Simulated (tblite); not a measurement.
Geometry relaxation, with input and output: C7H13F (part 1 of 4)

System: C7H13F.
Method: GFN2-xTB geometry optimisation, gas phase (tblite 0.8.0).

It belongs to a series of runs on one base structure; here: constitutional isomer.

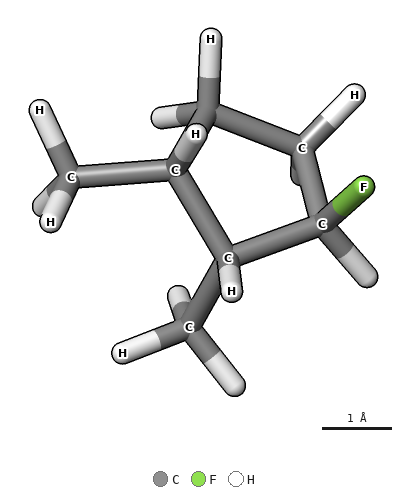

*The starting structure (stick view, seen at a tilt).*

Bond lengths as drawn: C–C 1.52 to 1.54 Å, C–F 1.37 Å and C–H 1.09 to 1.11 Å.

Input:
```
{"job": {"kind": "relax", "xc": "GFN2-xTB", "basis": "xTB"}, "charge": 0, "multiplicity": 1}
C      1.398100    -1.068700    -0.636800
C      0.715400    -0.408400     0.562500
C     -0.801000    -0.288900     0.470700
C     -1.543700    -1.499900    -0.072400
C     -1.034900     0.966200    -0.381500
C      0.225100     1.819200    -0.235300
C      1.132300     1.054000     0.720500
F      0.838500     1.453100     1.998700
H      2.484600    -1.014500    -0.542800
H      1.104600    -0.585500    -1.573600
H      1.117400    -2.126600    -0.706100
H      0.979900    -0.981600     1.475400
H     -1.204100    -0.075800     1.484600
H     -1.269100    -1.730000    -1.104000
H     -2.628900    -1.336700    -0.031500
H     -1.319300    -2.387400     0.557200
H     -1.923700     1.516400    -0.055900
H     -1.181700     0.710600    -1.445900
H      0.713300     1.938700    -1.203000
H     -0.003900     2.817800     0.158000
H      2.192200     1.245100     0.560900
```

The first line tells a small driver script what to run in tblite; the rest is the geometry in Å.

Run on 1 CPU thread, shared host.

Command:
```bash
OMP_NUM_THREADS=1 python <driver script> task.json out
```

The program's output:
```
step      E/eV     max force
  0    -717.63627    0.880
  1    -717.67732    0.261
  2    -717.68435    0.182
  3    -717.68926    0.142
  4    -717.69192    0.120
  5    -717.69403    0.089
  6    -717.69508    0.067
  7    -717.69581    0.077
  8    -717.69638    0.073
  9    -717.69687    0.058
 10    -717.69729    0.050
 11    -717.69770    0.058
 12    -717.69819    0.065
 13    -717.69884    0.066
 14    -717.69956    0.062
 15    -717.70024    0.055
 16    -717.70077    0.041
 17    -717.70117    0.050
 18    -717.70146    0.042
 19    -717.70166    0.034
 20    -717.70181    0.033
 21    -717.70196    0.037
 22    -717.70214    0.044
 23    -717.70234    0.033
 24    -717.70256    0.036
 25    -717.70283    0.041
 26    -717.70315    0.054
 27    -717.70353    0.058
 28    -717.70399    0.053
 29    -717.70458    0.069
 30    -717.70535    0.082
 31    -717.70626    0.085
 32    -717.70719    0.078
 33    -717.70804    0.062
 34    -717.70878    0.057
 35    -717.70943    0.062
 36    -717.71000    0.058
 37    -717.71051    0.055
 38    -717.71098    0.057
 39    -717.71124    0.058
 40    -717.71169    0.051
 41    -717.71200    0.038
 42    -717.71242    0.040
 43    -717.71279    0.044
 44    -717.71327    0.048
 45    -717.71374    0.046
 46    -717.71422    0.049
 47    -717.71466    0.045
 48    -717.71501    0.037
 49    -717.71522    0.031
 50    -717.71536    0.024
 51    -717.71550    0.027
 52    -717.71564    0.030
 53    -717.71567    0.036
 54    -717.71581    0.023
 55    -717.71587    0.017
 56    -717.71594    0.015
 57    -717.71601    0.018
 58    -717.71605    0.011
 59    -717.71607    0.011
 60    -717.71608    0.011
 61    -717.71610    0.011
 62    -717.71612    0.011
 63    -717.71614    0.013
 64    -717.71615    0.010
 65    -717.71617    0.009
```

Trajectory as extended XYZ (Å, eV, eV/Å), 39 of the 66 frames kept, from step=0 to step=65:
```
21
Properties=species:S:1:pos:R:3:forces:R:3 step=0 energy=-717.63627
C     1.3981   -1.0687   -0.6368   -0.2030  -0.1220  -0.1900
C     0.7154   -0.4084    0.5625    0.4730  -0.5720   0.4730
C    -0.8010   -0.2889    0.4707   -0.8230   0.1710   0.0310
C    -1.5437   -1.4999   -0.0724   -0.0790  -0.6850   0.3790
C    -1.0349    0.9662   -0.3815   -0.3710   0.1310  -0.5020
C     0.2251    1.8192   -0.2353    0.0120   0.4300  -0.2120
C     1.1323    1.0540    0.7205   -0.2480  -0.1240  -0.3150
F     0.8385    1.4531    1.9987    0.1420   0.1480   0.5130
H     2.4846   -1.0145   -0.5428   -0.1660   0.0370   0.0290
H     1.1046   -0.5855   -1.5736    0.0870  -0.0460   0.2120
H     1.1174   -2.1266   -0.7061    0.0790   0.2970   0.0820
H     0.9799   -0.9816    1.4754    0.0280   0.2720  -0.3470
H    -1.2041   -0.0758    1.4846    0.3390  -0.1480  -0.3680
H    -1.2691   -1.7300   -1.1040   -0.0160   0.0970   0.1890
H    -2.6289   -1.3367   -0.0315    0.3530   0.0130  -0.0360
H    -1.3193   -2.3874    0.5572   -0.1330   0.4770  -0.4150
H    -1.9237    1.5164   -0.0559    0.1070  -0.1670  -0.0420
H    -1.1817    0.7106   -1.4459   -0.0150  -0.0500   0.4190
H     0.7133    1.9387   -1.2030    0.0920   0.0660   0.0810
H    -0.0039    2.8178    0.1580    0.1560  -0.2320  -0.0320
H     2.1922    1.2451    0.5609    0.1860   0.0060   0.0510
21
Properties=species:S:1:pos:R:3:forces:R:3 step=2 energy=-717.68435
C     1.3944   -1.0710   -0.6389   -0.0500   0.0390   0.0530
C     0.7203   -0.4180    0.5686   -0.1650   0.0290  -0.0700
C    -0.8168   -0.2867    0.4680   -0.0040  -0.0270  -0.1390
C    -1.5461   -1.5121   -0.0661   -0.0080   0.0580  -0.0290
C    -1.0418    0.9698   -0.3908   -0.0180   0.0160  -0.0110
C     0.2237    1.8256   -0.2410   -0.0340  -0.0480  -0.0440
C     1.1275    1.0511    0.7152   -0.0330  -0.0070   0.0420
F     0.8435    1.4564    2.0101    0.1580   0.0140   0.0600
H     2.4792   -1.0136   -0.5423   -0.0910   0.0250   0.0180
H     1.1063   -0.5858   -1.5686   -0.0010   0.0370   0.0570
H     1.1191   -2.1203   -0.7041   -0.0030   0.0060   0.0330
H     0.9825   -0.9767    1.4701    0.0950   0.0260   0.0110
H    -1.1959   -0.0792    1.4769    0.1160  -0.0370  -0.0610
H    -1.2695   -1.7273   -1.0977    0.0070   0.0280   0.0930
H    -2.6203   -1.3370   -0.0324    0.0280  -0.0260  -0.0140
H    -1.3219   -2.3789    0.5489    0.0040  -0.0580  -0.0060
H    -1.9227    1.5127   -0.0570   -0.0810  -0.0150  -0.0200
H    -1.1831    0.7080   -1.4379   -0.0810  -0.1070  -0.0220
H     0.7169    1.9414   -1.2021    0.1150   0.0850  -0.0300
H     0.0004    2.8137    0.1581    0.0850  -0.0070   0.0320
H     2.1955    1.2449    0.5626   -0.0390  -0.0310   0.0460
21
Properties=species:S:1:pos:R:3:forces:R:3 step=3 energy=-717.68926
C     1.3925   -1.0704   -0.6376   -0.0550   0.0410   0.0390
C     0.7161   -0.4188    0.5673   -0.0720   0.0610  -0.0060
C    -0.8198   -0.2872    0.4633    0.0900   0.0070  -0.0230
C    -1.5469   -1.5127   -0.0659    0.0250   0.0680  -0.0110
C    -1.0436    0.9711   -0.3927   -0.0090  -0.0310  -0.0020
C     0.2223    1.8252   -0.2435    0.0340  -0.0310   0.0170
C     1.1257    1.0504    0.7155   -0.0140   0.0140   0.0520
F     0.8490    1.4575    2.0141    0.1280  -0.0130  -0.0320
H     2.4754   -1.0127   -0.5418   -0.0260   0.0310   0.0360
H     1.1066   -0.5848   -1.5660   -0.0240   0.0500   0.0080
H     1.1193   -2.1189   -0.7028   -0.0230  -0.0370   0.0230
H     0.9858   -0.9752    1.4697    0.0380   0.0320  -0.0170
H    -1.1910   -0.0808    1.4737    0.0580  -0.0170  -0.0230
H    -1.2695   -1.7260   -1.0936    0.0300  -0.0090  -0.0360
H    -2.6176   -1.3378   -0.0330   -0.0910  -0.0160  -0.0090
H    -1.3222   -2.3790    0.5472    0.0170  -0.0860   0.0350
H    -1.9248    1.5116   -0.0579   -0.0870   0.0060  -0.0200
H    -1.1857    0.7044   -1.4370   -0.0840  -0.0850  -0.0770
H     0.7210    1.9443   -1.2028    0.0770   0.0600   0.0000
H     0.0036    2.8128    0.1591    0.0580   0.0000   0.0210
H     2.1950    1.2440    0.5643   -0.0720  -0.0480   0.0260
21
Properties=species:S:1:pos:R:3:forces:R:3 step=5 energy=-717.69403
C     1.3879   -1.0683   -0.6350   -0.0080   0.0070  -0.0200
C     0.7108   -0.4172    0.5668    0.0790   0.0270   0.0320
C    -0.8196   -0.2870    0.4586    0.0320   0.0100   0.0610
C    -1.5471   -1.5121   -0.0655   -0.0010  -0.0210  -0.0110
C    -1.0463    0.9713   -0.3960    0.0020  -0.0200  -0.0290
C     0.2226    1.8241   -0.2455    0.0230   0.0130   0.0270
C     1.1231    1.0499    0.7173    0.0140   0.0080  -0.0090
F     0.8610    1.4582    2.0173    0.0450  -0.0050  -0.0240
H     2.4700   -1.0100   -0.5390    0.0050   0.0320   0.0440
H     1.1054   -0.5810   -1.5631   -0.0410   0.0370  -0.0130
H     1.1182   -2.1186   -0.7001   -0.0340  -0.0060   0.0160
H     0.9906   -0.9716    1.4678   -0.0230   0.0190  -0.0090
H    -1.1832   -0.0832    1.4696   -0.0200   0.0220   0.0490
H    -1.2677   -1.7251   -1.0919    0.0230  -0.0240  -0.0740
H    -2.6191   -1.3395   -0.0341   -0.0590  -0.0130  -0.0040
H    -1.3220   -2.3820    0.5463    0.0060  -0.0150   0.0120
H    -1.9307    1.5102   -0.0601   -0.0140  -0.0130  -0.0400
H    -1.1927    0.6965   -1.4394   -0.0510  -0.0260  -0.0420
H     0.7287    1.9502   -1.2026    0.0180   0.0130   0.0510
H     0.0098    2.8116    0.1611    0.0140   0.0030   0.0070
H     2.1913    1.2404    0.5669   -0.0110  -0.0480  -0.0250
21
Properties=species:S:1:pos:R:3:forces:R:3 step=7 energy=-717.69581
C     1.3859   -1.0671   -0.6349    0.0130   0.0040  -0.0160
C     0.7120   -0.4152    0.5676    0.0080  -0.0180   0.0000
C    -0.8182   -0.2867    0.4594   -0.0360  -0.0110   0.0160
C    -1.5473   -1.5129   -0.0663   -0.0050  -0.0230  -0.0120
C    -1.0470    0.9704   -0.3987    0.0110  -0.0090  -0.0100
C     0.2234    1.8241   -0.2450   -0.0200   0.0080   0.0040
C     1.1230    1.0502    0.7175    0.0210  -0.0020  -0.0200
F     0.8682    1.4584    2.0176    0.0110   0.0110   0.0110
H     2.4680   -1.0071   -0.5356    0.0000   0.0190   0.0160
H     1.1026   -0.5775   -1.5625   -0.0280   0.0110   0.0060
H     1.1159   -2.1184   -0.6981   -0.0220   0.0330   0.0070
H     0.9915   -0.9694    1.4672   -0.0100  -0.0030   0.0260
H    -1.1813   -0.0828    1.4708   -0.0290   0.0240   0.0350
H    -1.2660   -1.7260   -1.0945   -0.0040  -0.0080   0.0010
H    -2.6220   -1.3411   -0.0348    0.0310  -0.0200  -0.0090
H    -1.3216   -2.3839    0.5464   -0.0060   0.0220  -0.0180
H    -1.9335    1.5087   -0.0635    0.0260  -0.0230  -0.0420
H    -1.1981    0.6920   -1.4423   -0.0050   0.0010   0.0120
H     0.7329    1.9533   -1.1997    0.0060  -0.0010   0.0340
H     0.0129    2.8115    0.1625   -0.0130   0.0070   0.0120
H     2.1899    1.2363    0.5663    0.0530  -0.0230  -0.0510
21
Properties=species:S:1:pos:R:3:forces:R:3 step=9 energy=-717.69687
C     1.3853   -1.0658   -0.6357   -0.0090   0.0180   0.0220
C     0.7129   -0.4148    0.5683   -0.0560  -0.0130   0.0060
C    -0.8191   -0.2871    0.4613   -0.0220  -0.0030  -0.0140
C    -1.5475   -1.5142   -0.0676    0.0110   0.0140   0.0040
C    -1.0465    0.9688   -0.4006    0.0100  -0.0080   0.0160
C     0.2229    1.8245   -0.2440   -0.0050  -0.0080   0.0040
C     1.1246    1.0503    0.7167    0.0140  -0.0120   0.0030
F     0.8735    1.4591    2.0178    0.0200   0.0090  -0.0030
H     2.4671   -1.0040   -0.5325   -0.0050   0.0050  -0.0150
H     1.0989   -0.5746   -1.5618   -0.0060  -0.0010   0.0160
H     1.1129   -2.1164   -0.6967   -0.0050   0.0260  -0.0080
H     0.9912   -0.9683    1.4687    0.0010  -0.0080   0.0200
H    -1.1825   -0.0809    1.4738   -0.0170   0.0040  -0.0210
H    -1.2652   -1.7272   -1.0964   -0.0090   0.0050   0.0310
H    -2.6224   -1.3434   -0.0358    0.0330  -0.0160  -0.0140
H    -1.3216   -2.3841    0.5456   -0.0010   0.0000  -0.0130
H    -1.9337    1.5065   -0.0684    0.0090  -0.0040  -0.0190
H    -1.2016    0.6894   -1.4437    0.0350   0.0000   0.0190
H     0.7358    1.9551   -1.1958    0.0000   0.0020  -0.0050
H     0.0137    2.8119    0.1642   -0.0280  -0.0040   0.0150
H     2.1924    1.2322    0.5622    0.0290  -0.0080  -0.0430
21
Properties=species:S:1:pos:R:3:forces:R:3 step=10 energy=-717.69729
C     1.3849   -1.0648   -0.6355   -0.0190   0.0180   0.0310
C     0.7120   -0.4150    0.5689   -0.0430   0.0010   0.0170
C    -0.8201   -0.2874    0.4618    0.0000   0.0060  -0.0120
C    -1.5473   -1.5146   -0.0680    0.0140   0.0190   0.0120
C    -1.0461    0.9679   -0.4011    0.0070  -0.0010   0.0170
C     0.2226    1.8245   -0.2435    0.0110  -0.0100   0.0070
C     1.1257    1.0500    0.7163    0.0070  -0.0120   0.0090
F     0.8762    1.4597    2.0178    0.0300   0.0070  -0.0130
H     2.4666   -1.0026   -0.5315   -0.0100   0.0020  -0.0210
H     1.0971   -0.5733   -1.5611    0.0010   0.0000   0.0170
H     1.1115   -2.1148   -0.6962    0.0010   0.0120  -0.0130
H     0.9911   -0.9681    1.4697   -0.0030  -0.0060   0.0100
H    -1.1835   -0.0800    1.4746   -0.0160  -0.0040  -0.0360
H    -1.2650   -1.7276   -1.0965   -0.0020   0.0070   0.0220
H    -2.6217   -1.3448   -0.0366    0.0100  -0.0100  -0.0130
H    -1.3217   -2.3841    0.5448    0.0050  -0.0140  -0.0030
H    -1.9335    1.5054   -0.0710   -0.0060   0.0080  -0.0050
H    -1.2022    0.6883   -1.4438    0.0490  -0.0040   0.0100
H     0.7369    1.9559   -1.1942   -0.0060   0.0040  -0.0150
H     0.0132    2.8120    0.1652   -0.0300  -0.0140   0.0130
H     2.1942    1.2302    0.5593   -0.0010  -0.0080  -0.0330
21
Properties=species:S:1:pos:R:3:forces:R:3 step=12 energy=-717.69819
C     1.3827   -1.0618   -0.6335   -0.0210  -0.0020   0.0140
C     0.7087   -0.4153    0.5715    0.0300   0.0200   0.0260
C    -0.8222   -0.2874    0.4625    0.0280   0.0140   0.0060
C    -1.5462   -1.5148   -0.0681    0.0010  -0.0040   0.0120
C    -1.0448    0.9664   -0.4015   -0.0020   0.0170  -0.0030
C     0.2228    1.8241   -0.2419    0.0220  -0.0030   0.0040
C     1.1281    1.0487    0.7159   -0.0090   0.0020   0.0050
F     0.8841    1.4614    2.0172    0.0450   0.0090  -0.0100
H     2.4646   -0.9993   -0.5308   -0.0190   0.0000  -0.0170
H     1.0935   -0.5706   -1.5586    0.0030   0.0120   0.0140
H     1.1086   -2.1108   -0.6962    0.0080  -0.0180  -0.0140
H     0.9902   -0.9678    1.4725   -0.0180  -0.0040  -0.0030
H    -1.1867   -0.0783    1.4741   -0.0240  -0.0090  -0.0240
H    -1.2646   -1.7280   -1.0956    0.0200   0.0080  -0.0110
H    -2.6199   -1.3483   -0.0391   -0.0350   0.0060  -0.0030
H    -1.3214   -2.3849    0.5432    0.0160  -0.0240   0.0160
H    -1.9335    1.5037   -0.0766   -0.0200   0.0240   0.0150
H    -1.2000    0.6857   -1.4434    0.0620  -0.0100  -0.0150
H     0.7389    1.9579   -1.1916   -0.0220   0.0080  -0.0160
H     0.0105    2.8109    0.1683   -0.0180  -0.0310   0.0100
H     2.1976    1.2253    0.5511   -0.0480  -0.0140  -0.0060
21
Properties=species:S:1:pos:R:3:forces:R:3 step=14 energy=-717.69956
C     1.3777   -1.0575   -0.6292    0.0030  -0.0350  -0.0310
C     0.7053   -0.4146    0.5772    0.0620   0.0030   0.0010
C    -0.8239   -0.2865    0.4637    0.0050  -0.0010   0.0160
C    -1.5446   -1.5155   -0.0673   -0.0190  -0.0330  -0.0070
C    -1.0429    0.9653   -0.4022   -0.0110   0.0120  -0.0260
C     0.2241    1.8232   -0.2394   -0.0130   0.0110  -0.0100
C     1.1314    1.0469    0.7155   -0.0180   0.0200  -0.0080
F     0.9005    1.4652    2.0159    0.0440   0.0230   0.0200
H     2.4598   -0.9942   -0.5312   -0.0110  -0.0050   0.0000
H     1.0879   -0.5652   -1.5532   -0.0090   0.0280   0.0060
H     1.1047   -2.1059   -0.6973    0.0060  -0.0420  -0.0020
H     0.9876   -0.9679    1.4770   -0.0230  -0.0030   0.0030
H    -1.1940   -0.0762    1.4716   -0.0260  -0.0030   0.0240
H    -1.2622   -1.7277   -1.0945    0.0350   0.0070  -0.0260
H    -2.6192   -1.3534   -0.0432   -0.0310   0.0160   0.0160
H    -1.3196   -2.3878    0.5418    0.0170   0.0020   0.0190
H    -1.9347    1.5029   -0.0845    0.0010   0.0160   0.0110
H    -1.1910    0.6807   -1.4439    0.0500  -0.0060  -0.0300
H     0.7400    1.9618   -1.1889   -0.0330   0.0150  -0.0050
H     0.0045    2.8068    0.1743    0.0100  -0.0190   0.0120
H     2.1997    1.2166    0.5375   -0.0380  -0.0070   0.0180
21
Properties=species:S:1:pos:R:3:forces:R:3 step=15 energy=-717.70024
C     1.3751   -1.0561   -0.6276    0.0120  -0.0380  -0.0380
C     0.7047   -0.4140    0.5801    0.0280  -0.0130  -0.0160
C    -0.8245   -0.2861    0.4646   -0.0170  -0.0120   0.0100
C    -1.5441   -1.5165   -0.0671   -0.0180  -0.0260  -0.0140
C    -1.0421    0.9650   -0.4031   -0.0110  -0.0060  -0.0250
C     0.2245    1.8229   -0.2383   -0.0320   0.0110  -0.0100
C     1.1326    1.0465    0.7152   -0.0150   0.0170  -0.0080
F     0.9102    1.4678    2.0156    0.0340   0.0270   0.0270
H     2.4571   -0.9917   -0.5315    0.0020  -0.0110   0.0040
H     1.0848   -0.5617   -1.5502   -0.0150   0.0270   0.0010
H     1.1029   -2.1044   -0.6980    0.0050  -0.0410   0.0020
H     0.9856   -0.9682    1.4796   -0.0160  -0.0020   0.0080
H    -1.1985   -0.0753    1.4706   -0.0170  -0.0010   0.0340
H    -1.2601   -1.7274   -1.0945    0.0300   0.0050  -0.0150
H    -2.6197   -1.3556   -0.0450   -0.0070   0.0140   0.0210
H    -1.3182   -2.3894    0.5416    0.0100   0.0200   0.0120
H    -1.9354    1.5030   -0.0882    0.0160   0.0040  -0.0020
H    -1.1847    0.6781   -1.4449    0.0340   0.0000  -0.0280
H     0.7397    1.9643   -1.1878   -0.0320   0.0200   0.0000
H     0.0015    2.8041    0.1777    0.0200   0.0020   0.0150
H     2.1997    1.2119    0.5308   -0.0110   0.0040   0.0210
21
Properties=species:S:1:pos:R:3:forces:R:3 step=17 energy=-717.70117
C     1.3723   -1.0560   -0.6271    0.0050  -0.0130  -0.0080
C     0.7043   -0.4140    0.5830   -0.0420  -0.0200  -0.0170
C    -0.8261   -0.2862    0.4661   -0.0260  -0.0110  -0.0060
C    -1.5441   -1.5184   -0.0675    0.0020   0.0100  -0.0080
C    -1.0415    0.9640   -0.4052    0.0010  -0.0250  -0.0030
C     0.2235    1.8229   -0.2371   -0.0230   0.0040   0.0090
C     1.1335    1.0465    0.7147    0.0000  -0.0070   0.0000
F     0.9245    1.4724    2.0162    0.0090   0.0140   0.0030
H     2.4539   -0.9893   -0.5320    0.0140  -0.0210   0.0000
H     1.0800   -0.5560   -1.5463   -0.0130   0.0020  -0.0010
H     1.1009   -2.1049   -0.6989    0.0060  -0.0180  -0.0020
H     0.9823   -0.9686    1.4832   -0.0020   0.0030   0.0010
H    -1.2051   -0.0743    1.4709    0.0080  -0.0050   0.0120
H    -1.2559   -1.7267   -1.0951    0.0080   0.0010   0.0110
H    -2.6205   -1.3578   -0.0461    0.0220   0.0000   0.0140
H    -1.3159   -2.3906    0.5421   -0.0020   0.0260  -0.0010
H    -1.9354    1.5032   -0.0933    0.0170  -0.0150  -0.0270
H    -1.1747    0.6746   -1.4477    0.0030   0.0040  -0.0120
H     0.7373    1.9686   -1.1866   -0.0260   0.0240   0.0040
H    -0.0014    2.8010    0.1831    0.0150   0.0280   0.0180
H     2.1992    1.2063    0.5233    0.0210   0.0190   0.0110
21
Properties=species:S:1:pos:R:3:forces:R:3 step=19 energy=-717.70166
C     1.3712   -1.0570   -0.6275   -0.0080   0.0040   0.0170
C     0.7025   -0.4150    0.5835   -0.0160   0.0030   0.0020
C    -0.8281   -0.2868    0.4667    0.0070   0.0080  -0.0060
C    -1.5441   -1.5189   -0.0682    0.0090   0.0170   0.0060
C    -1.0413    0.9622   -0.4066    0.0090  -0.0010   0.0030
C     0.2218    1.8233   -0.2359    0.0080   0.0040   0.0190
C     1.1338    1.0463    0.7143    0.0090  -0.0110   0.0000
F     0.9317    1.4755    2.0166   -0.0060  -0.0070  -0.0190
H     2.4531   -0.9897   -0.5322   -0.0020  -0.0200  -0.0030
H     1.0771   -0.5533   -1.5446   -0.0010  -0.0220   0.0020
H     1.1005   -2.1065   -0.6996    0.0060   0.0030  -0.0080
H     0.9805   -0.9685    1.4846   -0.0020   0.0020  -0.0090
H    -1.2077   -0.0743    1.4719    0.0140  -0.0070  -0.0110
H    -1.2533   -1.7263   -1.0950   -0.0040  -0.0010   0.0100
H    -2.6200   -1.3587   -0.0456    0.0060  -0.0050   0.0010
H    -1.3149   -2.3895    0.5424   -0.0020   0.0060   0.0020
H    -1.9346    1.5025   -0.0973   -0.0100  -0.0140  -0.0290
H    -1.1697    0.6733   -1.4500   -0.0060  -0.0010   0.0000
H     0.7343    1.9722   -1.1857   -0.0190   0.0220   0.0080
H    -0.0016    2.8012    0.1867    0.0020   0.0120   0.0150
H     2.1998    1.2050    0.5208    0.0050   0.0110   0.0010
```

The GFN2-xTB geometry optimisation behind this (21 atoms in its input) needed 0.34 s on one thread of Arm Neoverse V2, with a peak memory of 0.18 GiB. The machine was shared with other jobs.
